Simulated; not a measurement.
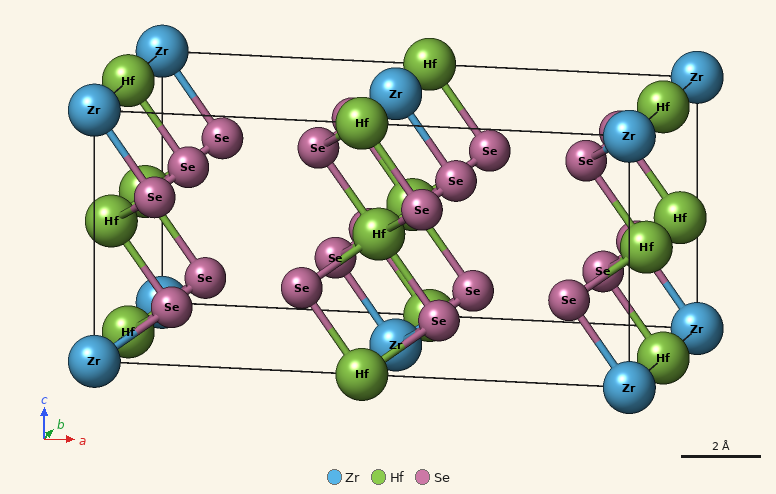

Ball-and-stick representation of a periodic structure, projected slightly off an axis. Atoms at the boundary of the conventional unit cell (the box) are drawn once for each face, edge or corner they touch.

Hf$_{3}$ZrSe$_{8}$, space group C2/m (No. 12), a = 14.016 Å, b = 7.559 Å, c = 6.545 Å, α = 90.00°, β = 90.05°, γ = 90.00°. It goes back to a structure type filled with these elements by a generator (whether the compound takes this form wasn't checked). Earlier steps of the study, as a rule a relaxation of our own, may have changed the cell and positions, so they can lie some per cent off the listed ones. An electronic-structure calculation with the program was run on it.

This one geometry was computed with an electronic-structure code (DFT, plane waves, PAW) at three levels of theory: PBEsol, PBE and r2SCAN.

Q: Which level gives the highest pressure at this volume, and what does that say about its equilibrium volume?

A: Highest: PBE (0.0 GPa), which points to the largest equilibrium volume. Lowest, with the smallest volume: PBEsol (-2.7 GPa). Levels within 0.5 GPa of each other can't be told apart.

Q: How does the band gap change with the level of theory?

A: PBEsol: a gap of 0.43 eV, indirect; PBE: a gap of 0.50 eV, indirect; r2SCAN: a gap of 0.82 eV, indirect.

Q: Collect the results in a table.

A:
| level | cutoff (eV) | k-mesh of the run's cell | gap (eV) | pressure (GPa) |
| --- | --- | --- | --- | --- |
| PBEsol | 420 | 6×6×6 | 0.43 | -2.7 |
| PBE | 420 | 6×6×6 | 0.50 | 0.0 |
| r2SCAN | 500 | 6×6×6 | 0.82 | -1.0 |

Gaps are taken on the k-mesh, the band path or extra points of each run.

Wall time of the runs with 12 atoms in the input: PBEsol single point, 6.5 min; PBE single point, 7.7 min; r2SCAN single point, 13 min. They ran on 4 threads of Intel Xeon at 2.5 GHz (Skylake/Cascade Lake). Launch command: `dft run input.yaml --threads 4 --pin off --max-ram 8192MiB --backend cpu --events-out ev --progress --plain --runs-dir out`. The times give a sense of scale, and aren't a controlled comparison. The hosts were shared, and the program was a development build.
